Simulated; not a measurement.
**CHAl (singlet): inputs that go wrong at a displaced geometry (v2)**

4 inputs are run for CHAl (singlet) as typed; the log has to tell whether the result can be used and what must change.

Computed with an electronic-structure code, Gaussian basis. Level: the settings change from run to run.

14 further runs of the same task are left out: 1 for a known fault of the program, 2 that didn't finish, 11 set aside as unsound or not needed.

## 1. The system

The geometry is a PBE0/def2-TZVP stationary point (not a proven minimum) with its atoms shifted at random (size 0.100 Å).

3 atoms, charge 0, spin multiplicity 1.

Atoms are counted from 1 here; the program's logs count them from 0.

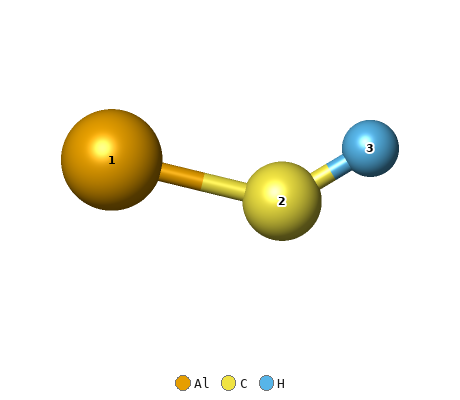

The structure; aluminium amber, carbon yellow, hydrogen blue; atoms are numbered from 1 in the order of the file.

Geometry (Å):

```xyz
3
CHAl
Al    0.05173    0.03177    0.61748
C    -0.11314   -0.11844   -1.21460
H    -0.03652    0.56083   -2.05603
```

## 2. Try 1

File in.yaml:

```yaml
crystal:
  periodic: [false, false, false]
  atoms:
    - {symbol: Al, position_ang: [0.051730, 0.031773, 0.617481]}
    - {symbol: C, position_ang: [-0.113144, -0.118443, -1.214602]}
    - {symbol: H, position_ang: [-0.036524, 0.560829, -2.056034]}
basis:
  gaussian: {orbitals: cc-pVDZ}
magnetization: {spin_polarized: false}
hamiltonian: {xc: {name: PBE}}
correlation: {method: sc_nevpt2, electrons: valence}
output: {forces: true}
```

Command:

```sh
$ dft run in.yaml --threads 1 --pin off --events-out ev --progress --plain --max-ram 2393MiB
```

Log:

```text
Error: this correlation method needs an active space: name one as the reference
```

Run time: 0.03 s. Hardware: 1 thread of Arm Neoverse V1, shared host.

What is wrong: The run was refused. This method needs an active space and has none. Cure: add an active_space block.

## 3. Try 2

File in.yaml:

```yaml
crystal:
  periodic: [false, false, false]
  atoms:
    - {symbol: Al, position_ang: [0.051730, 0.031773, 0.617481]}
    - {symbol: C, position_ang: [-0.113144, -0.118443, -1.214602]}
    - {symbol: H, position_ang: [-0.036524, 0.560829, -2.056034]}
basis:
  gaussian: {orbitals: STO-3G}
magnetization: {spin_polarized: false}
correlation: {method: full_ci, electrons: all}
scf: {lower_state_search: off}
```

The command is unchanged.

Log:

```text
Error: YAML parse error: error: line 10 column 23: unknown variant `full_ci`, expected one of mp2, rpa, ccsd, ccsd_t, bccd, bccd_t, ccsdt, ccsdt_q, ccsdt_q_b, ccsdtq, fci, sc_nevpt2, fic_nevpt4_sd, fic_mrcisd_q, fic_mrcisd_q_relaxed
  --> <input>:10:23
   |
 8 |   gaussian: {orbitals: STO-3G}
 9 | magnetization: {spin_polarized: false}
10 | correlation: {method: full_ci, electrons: all}
   |                       ^ unknown variant `full_ci`, expected one of mp2, rpa, ccsd, ccsd_t, bccd, bccd_t, ccsdt, ccsdt_q, ccsdt_q_b, ccsdtq, fci, sc_nevpt2, fic_nevpt4_sd, fic_mrcisd_q, fic_mrcisd_q_relaxed
11 | scf: {lower_state_search: off}
   |
```

Wall time 0.03 s (1 thread of Arm Neoverse V1, shared host).

What is wrong: The run was refused. The method's name isn't one that the program knows. Cure: name one from the list in the message.

## 4. Try 3

File in.yaml:

```yaml
crystal:
  periodic: [false, false, false]
  atoms:
    - {symbol: Al, position_ang: [0.051730, 0.031773, 0.617481]}
    - {symbol: C, position_ang: [-0.113144, -0.118443, -1.214602]}
    - {symbol: H, position_ang: [-0.036524, 0.560829, -2.056034]}
basis:
  gaussian: {orbitals: cc-pVDZ}
correlation: {method: sc_nevpt2, electrons: outside_noble_gas, active_space: {window: {electrons: 2, orbitals: 2}, states: [{multiplicity: 1, weights: [1, 1]}], root: 2}}
accuracy: high
scf: {lower_state_search: off}
```

Same command.

Log:

```text
Error: the active space averages no state 2, counted from zero
```

Wall time 0.03 s (1 thread of Arm Neoverse V1, shared host).

**Diagnosis.** The run was refused. The root asked for lies beyond the states averaged. Fix: average more states or name a lower root.

## 5. Try 4

File in.yaml:

```yaml
crystal:
  periodic: [false, false, false]
  atoms:
    - {symbol: Al, position_ang: [0.051730, 0.031773, 0.617481]}
    - {symbol: C, position_ang: [-0.113144, -0.118443, -1.214602]}
    - {symbol: H, position_ang: [-0.036524, 0.560829, -2.056034]}
basis:
  gaussian: {orbitals: cc-pVDZ, point_charges: [{charge: -1.00, position_ang: [2.724, 0.303, -0.454]}]}
magnetization: {spin_polarized: false}
correlation: {method: qcisd_t, electrons: valence}
```

Launched as before.

Log:

```text
Error: YAML parse error: error: line 10 column 23: unknown variant `qcisd_t`, expected one of mp2, rpa, ccsd, ccsd_t, bccd, bccd_t, ccsdt, ccsdt_q, ccsdt_q_b, ccsdtq, fci, sc_nevpt2, fic_nevpt4_sd, fic_mrcisd_q, fic_mrcisd_q_relaxed
  --> <input>:10:23
   |
 8 |   gaussian: {orbitals: cc-pVDZ, point_charges: [{charge: -1.00, position_ang: [2.724, 0…
 9 | magnetization: {spin_polarized: false}
10 | correlation: {method: qcisd_t, electrons: valence}
   |                       ^ unknown variant `qcisd_t`, expected one of mp2, rpa, ccsd, ccsd_t, bccd, bccd_t, ccsdt, ccsdt_q, ccsdt_q_b, ccsdtq, fci, sc_nevpt2, fic_nevpt4_sd, fic_mrcisd_q, fic_mrcisd_q_relaxed
```

Wall time 0.03 s (1 thread of Arm Neoverse V1, shared host).

What is wrong: The run was refused. The method's name isn't one that the program knows. Fix: name one from the list in the message.

## 6. How the runs ended

```csv
try,level,ended,cause,time
1,'sc_nevpt2'/cc-pVDZ,refused,this method needs an active space and has none,0.03 s
2,'full_ci'/STO-3G,refused,the method's name isn't one that the program knows,0.03 s
3,"NEVPT2(2,2)/cc-pVDZ",refused,the root asked for lies beyond the states averaged,0.03 s
4,'qcisd_t'/cc-pVDZ,refused,the method's name isn't one that the program knows,0.03 s
```

4 refused.
